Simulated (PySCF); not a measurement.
| atom | x (Å) | y (Å) | z (Å) |
| --- | --- | --- | --- |
| C | -2.6442 | 1.5926 | -0.4489 |
| C | -1.3785 | 1.6569 | -0.8579 |
| C | -0.3779 | 0.7849 | -0.4139 |
| C | 0.5046 | 0.0363 | -0.0396 |
| C | 1.4745 | -0.7928 | 0.3775 |
| C | 2.3565 | -1.5449 | 0.7557 |
| C | 3.3287 | -2.3839 | 1.1808 |
| N | 4.1546 | -3.0996 | 1.5450 |
| H | -3.3859 | 2.2817 | -0.8134 |
| H | -2.9717 | 0.8506 | 0.2602 |
| H | -1.0551 | 2.4058 | -1.5714 |

Geometry: GFN2-xTB.

Computed with PBE0/pcSseg-1, SCF density, gas phase, non-relativistic in PySCF.

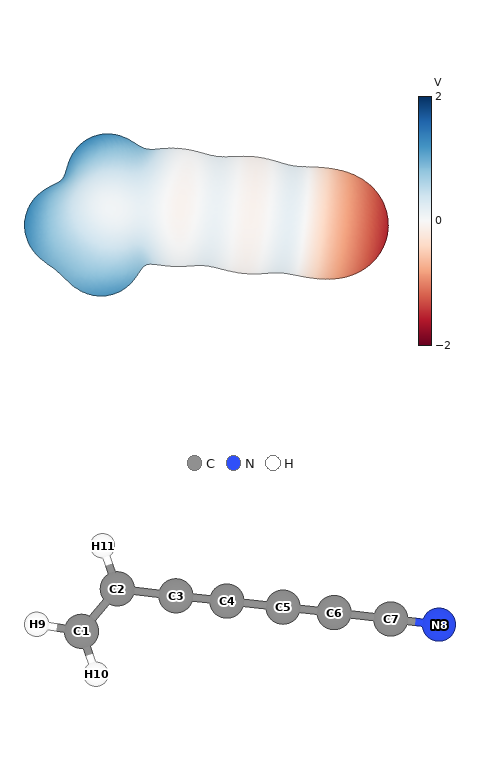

C₇H₃N (SMILES C=CC#CC#CC#N). The molecular electrostatic potential painted on the density surface at 0.001 e/bohr³, seen across its widest extent; the colour scale runs from red (negative) to blue (positive). The bare structure is drawn below in the same view.

Question: Which sites attract a positive test charge, and which a negative one?

Answer: A positive charge is drawn to the negative regions and a negative charge to the positive ones. The most negative region (about −1.5 V, or −35 kcal/mol for a unit charge) lies over N8, the most positive (about +1.2 V, or +28 kcal/mol for a unit charge) over H9 and H11. N8 is a likely acceptor of a hydrogen bond.

Timing: the PBE0/pcSseg-1 NMR shielding run behind this (11 atoms in its input) took 24 s of wall time on one thread of Intel Xeon Platinum 8488C, with a peak memory of 0.7 GiB. The host was shared with other jobs.
